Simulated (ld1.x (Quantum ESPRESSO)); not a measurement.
**Cerium: generating and testing an RRKJ potential**

Aim: build the potential from the settings below, then test how well it stands in for the atom: other configurations, scattering, ghost states and the plane-wave cutoff that it needs.

The numbers are computed with ld1.x (Quantum ESPRESSO) 7.5 (PBEsol, scalar-relativistic, spin-unpolarised reference atom).

### Step 1. The atom and the settings

The settings as typed:

```
element                 : cerium (Ce, Z = 58)
type                    : norm-conserving RRKJ (Kleinman–Bylander form)
frozen core             : [Xe]
valence charge          : 4
reference configuration : 4f1 5d1 6s1 6p0 (charge +1)
partial waves           : 6p (bound, empty): rc 3.95 bohr; 5d (bound): rc 2.14 bohr; 4f (bound): rc 1.90 bohr; 6s (bound): rc 3.70 bohr
local potential         : the s channel
core correction         : a·sin(br)/r model core, default radius (core density twice the valence density)
```

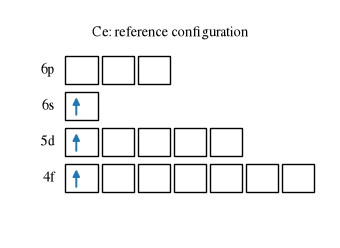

The outer shells as boxes. The arrows follow Hund's rule for the drawing; the calculation itself is spin-unpolarised.

### Step 2. Generating the potential

The input, Ce.in:

```
 &input
   title='Ce', zed=58., rel=1, dft='PBESOL', iswitch=3,
   config='[Xe] 4f1 5d1 6s1 6p0',
   nld=4, rlderiv=4.30, eminld=-3.0, emaxld=5.0, deld=0.02
 /
 &inputp
   pseudotype=2, tm=.false., lloc=0,
   nlcc=.true.,
   file_pseudopw='Ce.UPF', file_wfcaegen='ae.wfc', file_wfcncgen='nc.wfc', file_beta='beta', file_chi='chi'
 /
4
6P  2  1   0.00   0.00  3.95  3.95  0.0
5D  3  2   1.00   0.00  2.14  2.14  0.0
4F  4  3   1.00   0.00  1.90  1.90  0.0
6S  1  0   1.00   0.00  3.70  3.70  0.0
 &test
   configts(1)='4f1 5d1 6s1 6p0'
 /
```

Launch:

```console
$ ld1.x < Ce.in > Ce.out
```

What the program wrote to Ce.out (without the banner and most projector matrices):

```text
     Program LD1 v.7.5
     --------------------------- All-electron run ----------------------------

     Ce
     scalar relativistic calculation

     atomic number is 58.00
     dft =PBESOL   lsd =0 sic =0 latt =0  beta=0.20 tr2=1.0E-14
     Exchange-correlation= PBESOL
                           (   1   4  10   8   0   0   0)
     mesh =1255 r(mesh) = 100.94310 a.u. xmin = -7.00 dx = 0.01250
     1 Ry =  13.60569312 eV, c = 137.03599908

     n l     nl                  e(Ry)          e(Ha)          e(eV)
     1 0     1S 1( 2.00)     -2958.9712     -1479.4856    -40258.8541
     2 0     2S 1( 2.00)      -474.1642      -237.0821     -6451.3321
     2 1     2P 1( 6.00)      -424.7609      -212.3805     -5779.1665
     3 0     3S 1( 2.00)      -102.4310       -51.2155     -1393.6445
     3 1     3P 1( 6.00)       -86.7214       -43.3607     -1179.9045
     4 0     4S 1( 2.00)       -21.0602       -10.5301      -286.5381
     4 1     4P 1( 6.00)       -15.9311        -7.9655      -216.7536
     3 2     3D 1(10.00)       -64.3943       -32.1972      -876.1298
     5 0     5S 1( 2.00)        -3.4203        -1.7101       -46.5354
     5 1     5P 1( 6.00)        -2.1411        -1.0705       -29.1311
     4 2     4D 1(10.00)        -8.5506        -4.2753      -116.3369
     4 3     4F 1( 1.00)        -0.8338        -0.4169       -11.3440
     5 2     5D 1( 1.00)        -0.6310        -0.3155        -8.5846
     6 0     6S 1( 1.00)        -0.6260        -0.3130        -8.5170
     6 1     6P 1( 0.00)        -0.3998        -0.1999        -5.4397

     final scf error:  9.3E-15 reached in  26 iterations

     Etot =  -17713.750676 Ry,   -8856.875338 Ha, -241007.855756 eV

     Ekin =   18774.432761 Ry,    9387.216381 Ha,  255439.170706 eV
     Encl =  -42891.420209 Ry,  -21445.710105 Ha, -583567.500975 eV
     Eh   =    6814.585383 Ry,    3407.292692 Ha,   92717.157483 eV
     Exc  =    -411.348611 Ry,    -205.674306 Ha,   -5596.682970 eV

     normalization and overlap integrals

     s(1S/1S) =  1.000000  <r> =   0.0246  <r2> =    0.0008  r(max) =   0.0158
     s(2S/2S) =  1.000000  <r> =   0.1052  <r2> =    0.0131  r(max) =   0.0887
     s(2P/2P) =  1.000000  <r> =   0.0924  <r2> =    0.0104  r(max) =   0.0717
     s(3S/3S) =  1.000000  <r> =   0.2788  <r2> =    0.0888  r(max) =   0.2534
     s(3P/3P) =  1.000000  <r> =   0.2768  <r2> =    0.0888  r(max) =   0.2502
     s(4S/4S) =  1.000000  <r> =   0.6375  <r2> =    0.4584  r(max) =   0.5928
     s(4P/4P) =  1.000000  <r> =   0.6750  <r2> =    0.5179  r(max) =   0.6154
     s(3D/3D) =  1.000000  <r> =   0.2537  <r2> =    0.0758  r(max) =   0.2049
     s(5S/5S) =  1.000000  <r> =   1.5160  <r2> =    2.5813  r(max) =   1.3697
     s(5P/5P) =  1.000000  <r> =   1.7551  <r2> =    3.4877  r(max) =   1.5520
     s(4D/4D) =  1.000000  <r> =   0.7445  <r2> =    0.6428  r(max) =   0.6551
     s(4F/4F) =  1.000000  <r> =   1.0972  <r2> =    1.5887  r(max) =   0.7061
     s(5D/5D) =  1.000000  <r> =   2.7141  <r2> =    8.6573  r(max) =   2.1214
     s(6S/6S) =  1.000000  <r> =   3.9644  <r2> =   17.6070  r(max) =   3.5415
     s(6P/6P) =  1.000000  <r> =   4.9518  <r2> =   27.5229  r(max) =   4.3800

     ------------------------ End of All-electron run ------------------------

     --------------------- Generating NC pseudopotential ---------------------

      Generating local pot.: lloc=0, matching radius rcloc =   3.7000

      Computing core charge for nlcc:

       r > 2.66 : true rho core
       r < 2.66 : rho core = a sin(br)/r    a=   1.15  b=   1.03

      Integrated core pseudo-charge :   3.69

      Wfc   6P  rcut= 3.914  Estimated cut-off energy=       11.17 Ry
      This function has    0 nodes for 0 < r <    3.914

      Wfc   5D  rcut= 2.148  Estimated cut-off energy=       49.77 Ry
      This function has    0 nodes for 0 < r <    2.148

      Wfc   4F  rcut= 1.896  Estimated cut-off energy=       83.00 Ry
      This function has    0 nodes for 0 < r <    1.896

     ------------------- End of pseudopotential generation -------------------

     [... the all-electron block is printed once more ...]


     Computing logarithmic derivative in   4.29876
     Message from routine compute phi:
     negative determinant

      ld=  -0.220809 f2ae  0.106204 faenor  0.615182
     Computing logarithmic derivative in   4.29876
     Computing the partial wave expansion
       no projector for channel:   0
     R is outside the sphere for l=    1 j= 0.00
     R is outside the sphere for l=    2 j= 0.00
     R is outside the sphere for l=    3 j= 0.00

     ---------------------- Testing the pseudopotential ----------------------

     Ce
     scalar relativistic calculation

     atomic number is 58.00   valence charge is  4.00
     dft =PBESOL   lsd =0 sic =0 latt =0  beta=0.20 tr2=1.0E-14
     mesh =1255 r(mesh) = 100.94310 xmin = -7.00 dx = 0.01250

     n l     nl             e AE (Ry)        e PS (Ry)    De AE-PS (Ry)
     4 3     4F   1( 1.00)       -0.83377       -0.83377        0.00000
     3 2     5D   1( 1.00)       -0.63096       -0.63096        0.00000
     1 0     6S   1( 1.00)       -0.62599       -0.62599        0.00000
     2 1     6P   1( 0.00)       -0.39981       -0.39981        0.00000

     eps = 3.3E-16  iter =  3

     Etot =  -17713.750676 Ry,   -8856.875338 Ha, -241007.855756 eV
     Etotps =    -7.258292 Ry,      -3.629146 Ha,     -98.754100 eV

     Ekin =      15.383638 Ry,       7.691819 Ha,     209.305060 eV
     Encl =      -4.770360 Ry,      -2.385180 Ha,     -64.904056 eV
     Ehrt =       3.186134 Ry,       1.593067 Ha,      43.349563 eV
     Ecxc =      -4.140578 Ry,      -2.070289 Ha,     -56.335437 eV
     (Ecc =      -2.176669 Ry,      -1.088335 Ha,     -29.615095 eV)
     Epseu=     -16.917126 Ry,      -8.458563 Ha,    -230.169230 eV

     ---------------------- End of pseudopotential test ----------------------
```

Run time: 1.6 s. Hardware: 1 thread, shared host. This counts the later configuration tests of the new file too.

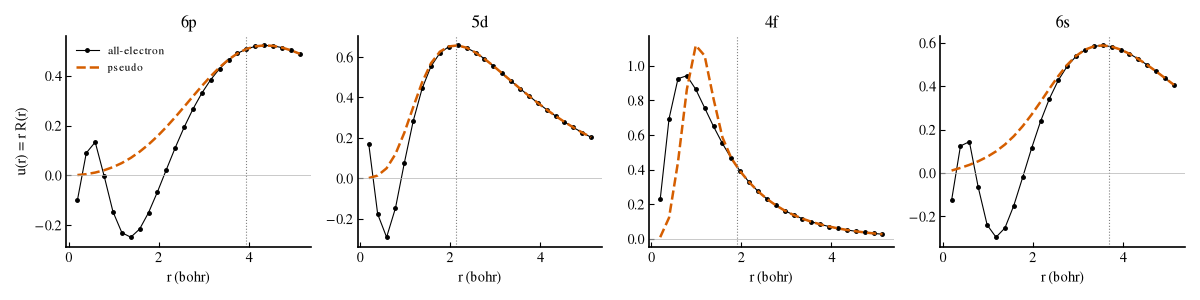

Bound waves of the atom and their pseudo partners (6p, 5d, 4f, 6s), with the matching radii dotted. The curves join 26 sampled radii, too few to resolve the innermost nodes.

(Part 1 of 2 ends here.)
